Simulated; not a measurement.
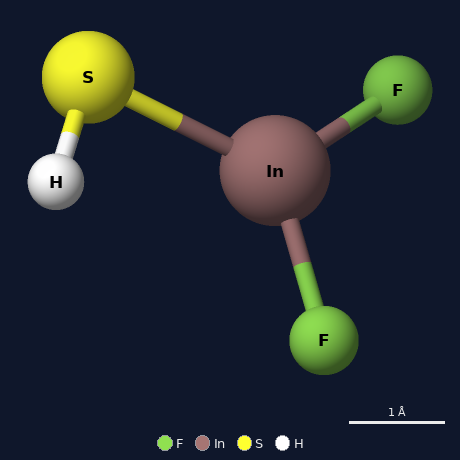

Starting geometry of the run.

The calculation was set up as follows.

```yaml
crystal:
  periodic: [false, false, false]
  atoms:
    - {symbol: F, position_ang: [-0.708491, -1.365438, 1.376416]}
    - {symbol: In, position_ang: [0.431904, -0.375081, 0.168715]}
    - {symbol: F, position_ang: [2.242133, -1.042414, 0.173969]}
    - {symbol: S, position_ang: [-0.335416, 1.415990, -1.128087]}
    - {symbol: H, position_ang: [-1.580330, 1.293142, -0.632413]}
basis:
  gaussian: {orbitals: def2-SVP}
hamiltonian: {xc: {name: revPBE}}
md: {timestep: 0.5 fs, n_steps: 50, ensemble: nvt_nose_hoover, temperature: 700, initial_velocities: maxwell_boltzmann, seed: 60}
```

It was started with:

```sh
dft run in.yaml --threads 4 --pin off --events-out ev --progress --plain --max-ram 10444MiB
```

Output (its end):

```
mean field -21451.05756997 eV, -788.3118256472 hartree, gradient 2.4e-5 eV, S^2 0.000000; 1 other end points of the search recorded, 0 dependent functions left out
the calculation of the forces begins
reference -21451.05762971 eV, -788.3118278427 hartree; 28, 28 occupied and 49, 49 virtual orbitals, 875 factors
md step    50: t =    25.00 fs  T =   747.3 K  F+E_penalty+E_count = -21451.05756997 eV  E_kin = 0.289797 eV  conserved = -21450.77171819 eV  (28 SCF iters)
Total energy: -21451.05762971 eV, -788.3118278427 hartree
Atom 0 at    -0.797421    -1.469428     1.363591 Å, force     0.397044     0.399518    -0.287189 eV/Å
Atom 1 at     0.439201    -0.366851     0.221306 Å, force     0.121307    -0.312589    -0.259637 eV/Å
Atom 2 at     2.320669    -1.078513     0.048571 Å, force    -0.712013     0.308919     0.137566 eV/Å
Atom 3 at    -0.355610     1.465008    -1.233840 Å, force     0.587878    -0.368766     0.226565 eV/Å
Atom 4 at    -1.573336     1.436922    -0.654195 Å, force    -0.394216    -0.027083     0.182694 eV/Å
Dipole moment:    -0.303306     0.425742    -0.080581 e Å
```

The calculation finished and met its thresholds.

The calculation behind this (5 atoms in its input) needed 25 s (wall time) on 4 threads of Arm Neoverse V2. The host was shared, and the program was a development build.
